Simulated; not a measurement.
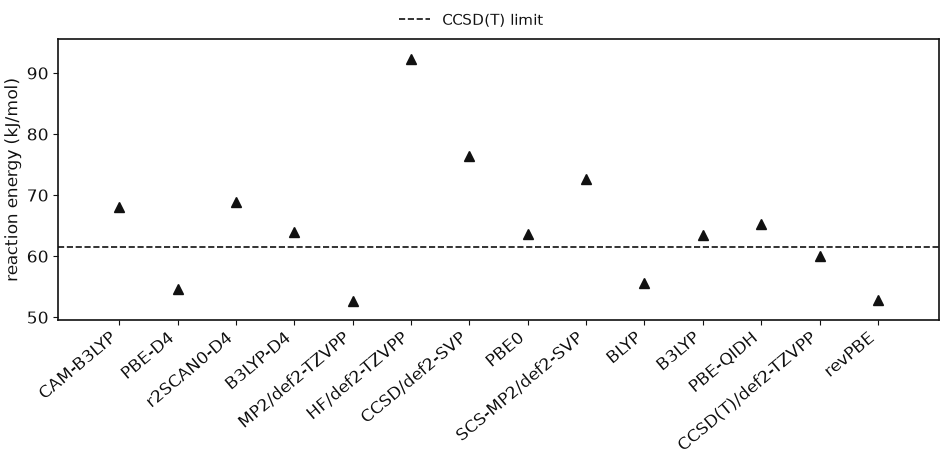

Electronic reaction energy of C₂H₇BS₂ (CCB(S)S) + InBrCl₂ ([Cl][In]([Cl])[Br]) → BH₂S₂Br (SB(S)Br) + C₂H₅Cl₂In (C[CH2][In]([Cl])[Cl]) (SMILES in brackets) at several levels (functionals in def2-TZVPP unless a basis is named), isolated molecules at PBE0-D4 triple-zeta geometries, minima by their frequencies, no zero-point or thermal terms. The line is frozen-core CCSD(T) at the basis limit (MP2 extrapolated from triple and quadruple zeta, plus CCSD(T) less MP2 in a smaller set). PBE-QIDH holds a correlation term that converges slowly with the basis, so part of the distance to the limit is basis error. No dispersion term is added to CAM-B3LYP, PBE0, BLYP, B3LYP, PBE-QIDH and revPBE. The distance of MP2/def2-TZVPP, CCSD/def2-SVP, SCS-MP2/def2-SVP and CCSD(T)/def2-TZVPP to the limit includes basis error. Core potentials past Kr.

Question: Which level comes closest to the line (CCSD(T) limit), and which misses most?

Answer: Closest CCSD(T)/def2-TZVPP (60.0 kJ/mol), against 61.5 kJ/mol; farthest HF/def2-TZVPP (92.3 kJ/mol).

Question: What range do the values span, the line included?

Answer: From 52.7 kJ/mol (MP2/def2-TZVPP) to 92.3 kJ/mol (HF/def2-TZVPP).

Caveats: no scalar relativity up to krypton; outer-core shells are correlated without core-valence functions, which makes the correlated values less sure; spin-orbit coupling is left out, and with In it can shift these values; one conformer of each flexible molecule.
